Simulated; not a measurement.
# Cs on Ni(111): change of the work function, part 2 of 4

Aim: the work function of Ni(111) at several coverages of Cs (fcc site), and the dipole that each adsorbate carries.

Plane-wave DFT, PBE, built-in PAW.

So far: The starting structure; The clean slab.

**2. The clean slab (continued)**

Site moment by atom:

```tsv
atom	site moment (μB)
Ni1	0.697
Ni2	0.716
Ni3	0.717
Ni4	0.701
```

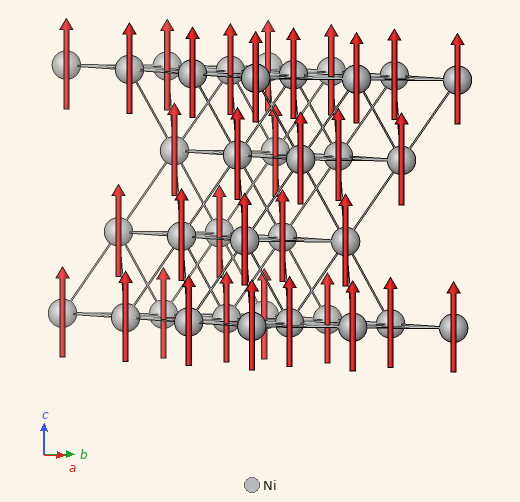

Site moment as arrows, the longest 0.717 μB. Up and down stand for the sign. Arrows give size and sign along the axis of quantisation, drawn up and down the page. 3×2×1 cells are drawn. Some periodic images of atoms are drawn too.

The relaxation took 3 steps and lowered the energy by 0.0021 eV; the largest force on the free atoms ends at 0.0025 eV/Å.

The work function of the upper face is 5.07 eV.

**3. The covered slab, k-mesh 4×4×1, coverage 0.111 ML**

System of this step: Cs/Ni(111). The cell holds 37 atoms: 36 Ni and 1 Cs. Cell: a = 7.467 Å, b = 7.467 Å, c = 27.570 Å, α = 90.0°, β = 90.0°, γ = 60.0°. Vacuum lies along c.

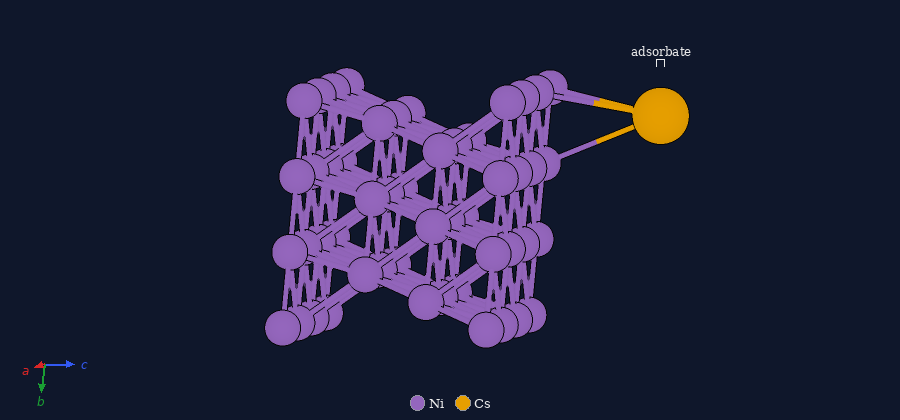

The cell of this step (nickel purple, caesium orange). Some periodic images of atoms are drawn too.

The clean slab as it ended is repeated in the plane and the adsorbate is set on one face; the cell's size fixes the coverage, and the k-mesh shrinks with it to keep the sampling density about even. Adsorbate and upper layers relax, since the dipole depends on the height.

The input, input.yaml:

```yaml
crystal:
  lattice:
    - [7.4670476093, 0.0, 0.0]
    - [3.7335238046, 6.4666529209, 0.0]
    - [0.0, 0.0, 27.5703962742]
  atoms:
    - { symbol: Ni, position: [0.0, 0.0, 0.3264370925], spin: 0.7 }
    - { symbol: Ni, position: [0.1111111111, 0.1111111111, 0.4001492338], spin: 0.72 }
    - { symbol: Ni, position: [0.2222222222, 0.2222222222, 0.4736162347], spin: 0.72 }
    - { symbol: Ni, position: [0.0, 0.0, 0.5463456558], spin: 0.7 }
    - { symbol: Ni, position: [0.0, 0.3333333333, 0.3264370925], spin: 0.7 }
    - { symbol: Ni, position: [0.1111111111, 0.4444444444, 0.4001492338], spin: 0.72 }
    - { symbol: Ni, position: [0.2222222222, 0.5555555556, 0.4736162347], spin: 0.72 }
    - { symbol: Ni, position: [0.0, 0.3333333333, 0.5463456558], spin: 0.7 }
    - { symbol: Ni, position: [0.0, 0.6666666667, 0.3264370925], spin: 0.7 }
    - { symbol: Ni, position: [0.1111111111, 0.7777777778, 0.4001492338], spin: 0.72 }
    - { symbol: Ni, position: [0.2222222222, 0.8888888889, 0.4736162347], spin: 0.72 }
    - { symbol: Ni, position: [0.0, 0.6666666667, 0.5463456558], spin: 0.7 }
    - { symbol: Ni, position: [0.3333333333, 0.0, 0.3264370925], spin: 0.7 }
    - { symbol: Ni, position: [0.4444444444, 0.1111111111, 0.4001492338], spin: 0.72 }
    - { symbol: Ni, position: [0.5555555556, 0.2222222222, 0.4736162347], spin: 0.72 }
    - { symbol: Ni, position: [0.3333333333, 0.0, 0.5463456558], spin: 0.7 }
    - { symbol: Ni, position: [0.3333333333, 0.3333333333, 0.3264370925], spin: 0.7 }
    - { symbol: Ni, position: [0.4444444444, 0.4444444444, 0.4001492338], spin: 0.72 }
    - { symbol: Ni, position: [0.5555555556, 0.5555555556, 0.4736162347], spin: 0.72 }
    - { symbol: Ni, position: [0.3333333333, 0.3333333333, 0.5463456558], spin: 0.7 }
    - { symbol: Ni, position: [0.3333333333, 0.6666666667, 0.3264370925], spin: 0.7 }
    - { symbol: Ni, position: [0.4444444444, 0.7777777778, 0.4001492338], spin: 0.72 }
    - { symbol: Ni, position: [0.5555555556, 0.8888888889, 0.4736162347], spin: 0.72 }
    - { symbol: Ni, position: [0.3333333333, 0.6666666667, 0.5463456558], spin: 0.7 }
    - { symbol: Ni, position: [0.6666666667, 0.0, 0.3264370925], spin: 0.7 }
    - { symbol: Ni, position: [0.7777777778, 0.1111111111, 0.4001492338], spin: 0.72 }
    - { symbol: Ni, position: [0.8888888889, 0.2222222222, 0.4736162347], spin: 0.72 }
    - { symbol: Ni, position: [0.6666666667, 0.0, 0.5463456558], spin: 0.7 }
    - { symbol: Ni, position: [0.6666666667, 0.3333333333, 0.3264370925], spin: 0.7 }
    - { symbol: Ni, position: [0.7777777778, 0.4444444444, 0.4001492338], spin: 0.72 }
    - { symbol: Ni, position: [0.8888888889, 0.5555555556, 0.4736162347], spin: 0.72 }
    - { symbol: Ni, position: [0.6666666667, 0.3333333333, 0.5463456558], spin: 0.7 }
    - { symbol: Ni, position: [0.6666666667, 0.6666666667, 0.3264370925], spin: 0.7 }
    - { symbol: Ni, position: [0.7777777778, 0.7777777778, 0.4001492338], spin: 0.72 }
    - { symbol: Ni, position: [0.8888888889, 0.8888888889, 0.4736162347], spin: 0.72 }
    - { symbol: Ni, position: [0.6666666667, 0.6666666667, 0.5463456558], spin: 0.7 }
    - { symbol: Cs, position: [0.1111111111, 0.1111111111, 0.6735629075] }
magnetization:
  spin_polarized: true
kpoints:
  mp_grid: { grid: [4, 4, 1] }
hamiltonian:
  xc: pbe
scf:
  occupations: { method: fermi_dirac, width: 0.1 }
  convergence: { dr2_threshold: 1.0e-08 }
efield:
  axis: 3
  dipole_correction: true
  ramp_position: 0.97
  ramp_width: 0.06
relax:
  f_tol: 0.02
  max_steps: 60
  constraints:
    - { sites: [0, 1, 4, 5, 8, 9, 12, 13, 16, 17, 20, 21, 24, 25, 28, 29, 32, 33] }
output:
  write_potential: true
  write_density: true
  volumetric_format: npy
```

Started as:

```bash
$ dft run input.yaml --threads 4 --pin off --max-ram 16384MiB --backend cpu --events-out ev --progress --plain --runs-dir out
```

Numbers of over 12 decimals in the logs are rounded to 6 here.

Output:

```text
[...]
Crystal: 37 atoms, lattice volume = 1331.286 Å³
Basis set: ecut = 420 eV, 26061 PW (Γ), exchange–correlation on 100×100×384 points (8 copies of the dense FFT grid, shifted against one another)
Bands: 410, of which v1, the nominal top of the filled ones, is band 329 counted from 1 (328 counted from 0)
Symmetry: 6 space group operations
k-points: 4 of 16 (time reversal used)
[...]
Starting moments: Σ|m| = 25.56 μB on 36 of 37 sites
[...]
SCF iter   1: F=—  HF=-215859.311734 eV  |F-HF|=—  |Δ(HF+E_count)|=         —  Δρ=2.62e-2 (↑1.04e-2 ↓2.62e-2)  dr2=3.30e1  dr2_m=2.27e0  M=26.898 μB ∫|m|=28.372 μB  β_m=1.00  ethr=3.10e-3  p=0.000 e·Å  D=2.74e-6 V/Å  ΔV_dip=-0.00 eV  dr2_dipole=1.60e0  V_vac-E_F(+/−)=7.21/7.21 eV  ⟨swp⟩=8.8  Hψ=16067  notcnv=0  defer=282
[...]
SCF iter  21: F=-215891.423719 eV  HF=-215891.423719 eV  |F-HF|=1.51e-9  |Δ(HF+E_count)|=  7.86e-10  Δρ=2.18e-7 (↑1.28e-7 ↓2.18e-7)  dr2=1.33e-9  dr2_m=7.88e-11  M=23.474 μB ∫|m|=27.176 μB  ethr=1.00e-12  p=1.011 e·Å  D=1.37e-1 V/Å  ΔV_dip=-3.79 eV  dr2_dipole=8.62e-12  V_vac-E_F(+/−)=1.29/5.08 eV  ⟨swp⟩=6.1  Hψ=18228  notcnv=0
SCF 1 converged in 21 iterations: F = -215891.423719 eV  dr2 = 1.33e-9
[...]
relax step   1: F+E_penalty+E_count = -215891.42371874 eV  Δ(F+E_penalty+E_count) = +0.000e0 eV  max|allowed force component| = 7.381e-1 eV/Å  Δτ_max = 0.0000 Å  (21 SCF iters, accepted)
[...]
SCF iter   1: F=—  HF=-215891.512966 eV  |F-HF|=—  |Δ(HF+E_count)|=         —  Δρ=3.90e-4 (↑3.41e-4 ↓3.90e-4)  dr2=1.21e-2  dr2_m=5.47e-4  M=23.452 μB ∫|m|=27.158 μB  β_m=1.00  ethr=1.09e-6  p=1.011 e·Å  D=1.37e-1 V/Å  ΔV_dip=-3.79 eV  dr2_dipole=3.29e-3  V_vac-E_F(+/−)=1.30/5.09 eV  ⟨swp⟩=3.0  Hψ=12594  notcnv=0  defer=315
[...]
eigensolver tolerance schedule calibrated: the retry pair's looser diagonalisation under-reported the residual by θ = 0.41 (0.12/decade); ethr = c·dr2/N_el runs at the constant in force after the calibration composes with the one it found (an armed cap, an earlier calibration), c = 7.1e-2
[...]
SCF iter   2: F=—  HF=-215891.512491 eV  |F-HF|=—  |Δ(HF+E_count)|=   4.75e-4  Δρ=2.03e-4 (↑2.03e-4 ↓1.91e-4)  dr2=2.46e-3  dr2_m=1.03e-5  M=23.447 μB ∫|m|=27.153 μB  β_m=0.38  ethr=1.09e-6  p=1.011 e·Å  D=1.37e-1 V/Å  ΔV_dip=-3.79 eV  dr2_dipole=2.99e-4  V_vac-E_F(+/−)=1.30/5.08 eV  ⟨swp⟩=2.0  Hψ=4687  notcnv=0  defer=321
[...]
SCF iter  12: F=-215891.512875 eV  HF=-215891.512875 eV  |F-HF|=9.40e-9  |Δ(HF+E_count)|=  4.07e-10  Δρ=4.56e-7 (↑7.12e-8 ↓4.56e-7)  dr2=8.52e-9  dr2_m=6.18e-10  M=23.447 μB ∫|m|=27.149 μB  ethr=1.00e-12  p=1.023 e·Å  D=1.39e-1 V/Å  ΔV_dip=-3.83 eV  dr2_dipole=1.99e-9  V_vac-E_F(+/−)=1.25/5.08 eV  ⟨swp⟩=6.0  Hψ=19275  notcnv=0
SCF 2 converged in 12 iterations: F = -215891.512875 eV  dr2 = 8.52e-9
[...]
relax step   2: F+E_penalty+E_count = -215891.51287538 eV  Δ(F+E_penalty+E_count) = -8.916e-2 eV  max|allowed force component| = 6.561e-1 eV/Å  Δτ_max = 0.1253 Å  (12 SCF iters, accepted)
SCF iter   1: F=—  HF=-215891.629041 eV  |F-HF|=—  |Δ(HF+E_count)|=         —  Δρ=8.63e-4 (↑6.61e-4 ↓8.63e-4)  dr2=8.42e-2  dr2_m=3.00e-3  M=23.403 μB ∫|m|=27.113 μB  β_m=1.00  ethr=4.60e-5  p=1.023 e·Å  D=1.39e-1 V/Å  ΔV_dip=-3.83 eV  dr2_dipole=3.33e-2  V_vac-E_F(+/−)=1.26/5.10 eV  ⟨swp⟩=7.5  Hψ=10150  notcnv=0  defer=290
[...]
SCF iter  14: F=-215891.623893 eV  HF=-215891.623893 eV  |F-HF|=1.98e-9  |Δ(HF+E_count)|=   2.24e-9  Δρ=4.28e-7 (↑2.11e-7 ↓4.28e-7)  dr2=4.20e-9  dr2_m=2.84e-10  M=23.399 μB ∫|m|=27.106 μB  ethr=1.00e-12  p=0.991 e·Å  D=1.35e-1 V/Å  ΔV_dip=-3.71 eV  dr2_dipole=2.04e-10  V_vac-E_F(+/−)=1.37/5.08 eV  ⟨swp⟩=6.0  Hψ=19948  notcnv=0
SCF 3 converged in 14 iterations: F = -215891.623893 eV  dr2 = 4.20e-9
relax step   3: F+E_penalty+E_count = -215891.62389334 eV  Δ(F+E_penalty+E_count) = -1.110e-1 eV  max|allowed force component| = 3.913e-1 eV/Å  Δτ_max = 0.1965 Å  (14 SCF iters, accepted)
[...]
relax step   4: F+E_penalty+E_count = -215891.66474375 eV  Δ(F+E_penalty+E_count) = -4.085e-2 eV  max|allowed force component| = 5.965e-2 eV/Å  Δτ_max = 0.1944 Å  (15 SCF iters, accepted)
[...]
relax step   5: F+E_penalty+E_count = -215891.66313690 eV  Δ(F+E_penalty+E_count) = +1.607e-3 eV  max|allowed force component| = 8.055e-2 eV/Å  Δτ_max = 0.0356 Å  (15 SCF iters, rejected (line search))
SCF iter   1: F=—  HF=-215891.666360 eV  |F-HF|=—  |Δ(HF+E_count)|=         —  Δρ=5.25e-4 (↑3.13e-4 ↓5.25e-4)  dr2=7.06e-3  dr2_m=7.38e-4  M=23.328 μB ∫|m|=27.025 μB  β_m=1.00  ethr=1.69e-5  p=0.915 e·Å  D=1.24e-1 V/Å  ΔV_dip=-3.43 eV  dr2_dipole=5.98e-4  V_vac-E_F(+/−)=1.65/5.08 eV  ⟨swp⟩=3.4  Hψ=6348  notcnv=0  defer=361
[...]
SCF iter  13: F=-215891.666155 eV  HF=-215891.666155 eV  |F-HF|=6.72e-9  |Δ(HF+E_count)|=   1.25e-9  Δρ=6.06e-7 (↑9.88e-8 ↓6.06e-7)  dr2=7.42e-9  dr2_m=1.35e-9  M=23.341 μB ∫|m|=27.041 μB  ethr=1.00e-12  p=0.920 e·Å  D=1.25e-1 V/Å  ΔV_dip=-3.45 eV  dr2_dipole=9.98e-10  V_vac-E_F(+/−)=1.63/5.08 eV  ⟨swp⟩=6.1  Hψ=19574  notcnv=0
SCF 6 converged in 13 iterations: F = -215891.666155 eV  dr2 = 7.42e-9
relax step   6: F+E_penalty+E_count = -215891.66615512 eV  Δ(F+E_penalty+E_count) = -1.411e-3 eV  max|allowed force component| = 4.013e-3 eV/Å  Δτ_max = 0.0142 Å  (13 SCF iters, accepted)
NSCF: frozen V_eff on 4 k-points
[...]
SCF converged after 13 iterations
Magnetization: 23.3409 μB (340.1704 up, 316.8296 down)
Absolute magnetization: 27.0685 μB (∫|ρ↑−ρ↓|, with the PAW one-centre terms)
[...]
Per-site moments (μB) at R_I (Å): [(0.701931, 1.026719), (0.715147, 1.023164), (0.699135, 1.014274), (0.605817, 1.010949), (0.701931, 1.026719), (0.714507, 1.021936), (0.707655, 1.020883), (0.605817, 1.010949), (0.701465, 1.026719), (0.714507, 1.021936), (0.699135, 1.014274), (0.673794, 1.021496), (0.701931, 1.026719), (0.714507, 1.021936), (0.707655, 1.020883), (0.605817, 1.010949), (0.700412, 1.026719), (0.714883,  [...]
Free energy (F): -215891.666155 eV
[...]
Internal energy: -215889.547359 eV  (E = F + TS)
E sigma→0 (E₀):  -215890.606757 eV
Entropy (-TS):   -2.118796 eV (-57.265 meV/atom)
Fermi energy:    3.399231 eV
Dipole field:    D = 0.125006 V/Å  (p = 0.919685 e·Å, saw-weighted, corrected)
Work function:   Φ+ = 1.6338 eV   Φ− = 5.0803 eV
[...]
--- Forces (eV/Å), atoms counted from 1 ---
  atom   1  Ni     0.00085271     0.00049231     0.14984191
  atom   2  Ni    -0.00000000     0.00000000    -0.16040058
  atom   3  Ni    -0.00143298    -0.00082733     0.00018886
  atom   4  Ni     0.00058860     0.00033983    -0.00271705
  atom   5  Ni     0.00000000    -0.00098463     0.14984191
  atom   6  Ni     0.00983621     0.01861934    -0.15048375
  atom   7  Ni     0.00008958    -0.00005172     0.00004337
  atom   8  Ni     0.00000000    -0.00067966    -0.00271705
  atom   9  Ni    -0.00207609     0.00119863     0.14683823
  atom  10  Ni    -0.01120671    -0.01782808    -0.15048375
  atom  11  Ni    -0.00000000     0.00165466     0.00018886
  atom  12  Ni    -0.00051732     0.00029868     0.00168242
  atom  13  Ni    -0.00085271     0.00049231     0.14984191
  atom  14  Ni     0.02104292    -0.00079126    -0.15048375
  atom  15  Ni    -0.00000000     0.00010343     0.00004337
  atom  16  Ni    -0.00058860     0.00033983    -0.00271705
  atom  17  Ni     0.00000660     0.00000381     0.15016124
  atom  18  Ni     0.00000000     0.00000000    -0.10062878
  atom  19  Ni    -0.00008958    -0.00005172     0.00004337
  atom  20  Ni    -0.00032678    -0.00018867     0.00087563
  atom  21  Ni     0.00000000    -0.00000762     0.15016124
  atom  22  Ni     0.01120671    -0.01782808    -0.15048375
  atom  23  Ni     0.00017452    -0.00010076    -0.00234338
  atom  24  Ni    -0.00000000     0.00037734     0.00087563
  atom  25  Ni     0.00000000    -0.00239726     0.14683823
  atom  26  Ni    -0.02104292    -0.00079126    -0.15048375
  atom  27  Ni     0.00143298    -0.00082733     0.00018886
  atom  28  Ni     0.00000000    -0.00059735     0.00168242
  atom  29  Ni    -0.00000660     0.00000381     0.15016124
  atom  30  Ni    -0.00983621     0.01861934    -0.15048375
  atom  31  Ni    -0.00000000     0.00020152    -0.00234338
  atom  32  Ni     0.00032678    -0.00018867     0.00087563
  atom  33  Ni     0.00207609     0.00119863     0.14683823
  atom  34  Ni    -0.00000000     0.00000000    -0.17386457
  atom  35  Ni    -0.00017452    -0.00010076    -0.00234338
  atom  36  Ni     0.00051732     0.00029868     0.00168242
  atom  37  Cs     0.00000000    -0.00000000     0.00401268
  max |Σ_I F_I| component: 7.01e-5 eV/Å
--- Band table (eV; the first three rows and the last of 8) ---
  k-point 0 ↑: bands = [... 325 lower, 2.6285, 2.6297, 2.6297, 2.6306, 2.6306, 2.6477, 2.6533, 2.6533, ... 77 higher]
  k-point 1 ↑: bands = [... 325 lower, 2.7164, 2.7308, 2.7308, 2.7686, 2.7687, 2.7805, 2.7855, 2.7933, ... 77 higher]
  k-point 2 ↑: bands = [... 325 lower, 2.7767, 2.7773, 2.7784, 2.7845, 2.7912, 2.7989, 2.8412, 2.8586, ... 77 higher]
  k-point 3 ↓: bands = [... 325 lower, 3.5394, 3.6016, 3.6213, 3.6236, 3.6409, 3.6422, 3.6743, 3.7323, ... 77 higher]
--- Relaxed structure (6 steps of the walk, 5 accepted, 0 SCFs on fresh bases) ---
  F+E_penalty+E_count = -215891.66615512 eV   max|allowed force component| = 4.013e-3 eV/Å
  atoms:
    - { symbol: Ni, position: [1.1111113280699722e-11, 1.1111113280699722e-11, 0.326437] }
    - { symbol: Ni, position: [0.111111, 0.111111, 0.400149] }
    - { symbol: Ni, position: [0.222487, 0.222487, 0.473390] }
    - { symbol: Ni, position: [-0.000465599, -0.000465599, 0.545634] }
    - { symbol: Ni, position: [1.1111112030448567e-11, 0.333333, 0.326437] }
    - { symbol: Ni, position: [0.111111, 0.444444, 0.400149] }
    - { symbol: Ni, position: [0.222135, 0.555599, 0.473976] }
    - { symbol: Ni, position: [-0.000465599, 0.334265, 0.545634] }
    - { symbol: Ni, position: [-2.2222224060897133e-11, 0.666667, 0.326437] }
    - { symbol: Ni, position: [0.111111, 0.777778, 0.400149] }
    - { symbol: Ni, position: [0.222487, 0.888359, 0.473390] }
    - { symbol: Ni, position: [-6.601890029900304e-5, 0.666700, 0.547129] }
    - { symbol: Ni, position: [0.333333, 1.111111328069972e-11, 0.326437] }
    - { symbol: Ni, position: [0.444444, 0.111111, 0.400149] }
    - { symbol: Ni, position: [0.555599, 0.222135, 0.473976] }
    - { symbol: Ni, position: [0.334265, -0.000465599, 0.545634] }
    - { symbol: Ni, position: [0.333333, 0.333333, 0.326437] }
    - { symbol: Ni, position: [0.444444, 0.444444, 0.400149] }
    - { symbol: Ni, position: [0.555599, 0.555599, 0.473976] }
    - { symbol: Ni, position: [0.333177, 0.333177, 0.547026] }
    - { symbol: Ni, position: [0.333333, 0.666667, 0.326437] }
    - { symbol: Ni, position: [0.444444, 0.777778, 0.400149] }
    - { symbol: Ni, position: [0.556425, 0.888454, 0.473616] }
    - { symbol: Ni, position: [0.333177, 0.666979, 0.547026] }
    - { symbol: Ni, position: [0.666667, -2.2222204306928902e-11, 0.326437] }
    - { symbol: Ni, position: [0.777778, 0.111111, 0.400149] }
    - { symbol: Ni, position: [0.888359, 0.222487, 0.473390] }
    - { symbol: Ni, position: [0.666700, -6.60189002989887e-5, 0.547129] }
    - { symbol: Ni, position: [0.666667, 0.333333, 0.326437] }
    - { symbol: Ni, position: [0.777778, 0.444444, 0.400149] }
    - { symbol: Ni, position: [0.888454, 0.556425, 0.473616] }
    - { symbol: Ni, position: [0.666979, 0.333177, 0.547026] }
    - { symbol: Ni, position: [0.666667, 0.666667, 0.326437] }
    - { symbol: Ni, position: [0.777778, 0.777778, 0.400149] }
    - { symbol: Ni, position: [0.888454, 0.888454, 0.473616] }
    - { symbol: Ni, position: [0.666700, 0.666700, 0.547129] }
    - { symbol: Cs, position: [0.111111, 0.111111, 0.654384] }
```

The job ended after 41 min (4 threads of Arm Neoverse V1, shared host; peak memory 10 GiB).

[end of part 2 of 4]

[Logs are printed without paths, hosts, clocks, repeated set-up lines and the standing remarks that a program may print on its own settings, such as how far it seeks lower states.]

[Hosts, paths, dates, database ids (printed as entryN), source tags and the programs' standing remarks are cut or masked in the printed files.]

[Maps of the electrostatic potential energy from the program leave out the sawtooth potential of an applied field or a dipole correction, so their vacuum need not be flat; planar profiles and work functions include it.]
